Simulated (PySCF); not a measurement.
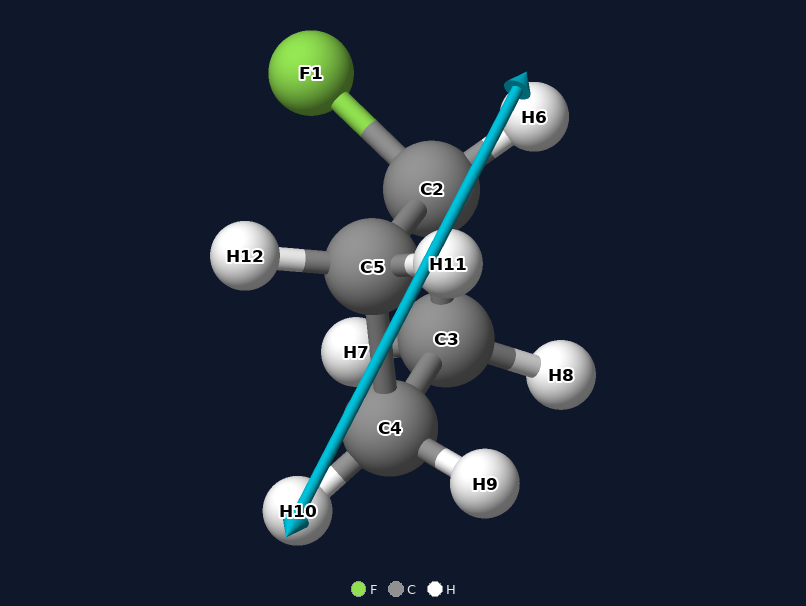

The double arrow shows the direction of the transition dipole to excited singlet state 2 (its length means nothing). Geometry: a frame of a GFN2-xTB molecular-dynamics simulation, not a minimum. Properties computed with TDDFT PBE0/def2-SVPD, vertical, gas phase, core orbitals frozen in the response (PySCF 2.14.0).

Where does the transition lie, and how strong is it?

Answer. 7.93 eV (156 nm), oscillator strength 0.016, mainly HOMO → LUMO+1 (weight 0.96); transition dipole 0.74 D.

The TDDFT PBE0/def2-SVPD run behind this (12 atoms in its input) took 9.3 s (wall time) on one thread of Arm Neoverse V2, with a peak memory of 0.68 GiB. The host was shared with other jobs, which can slow a run.
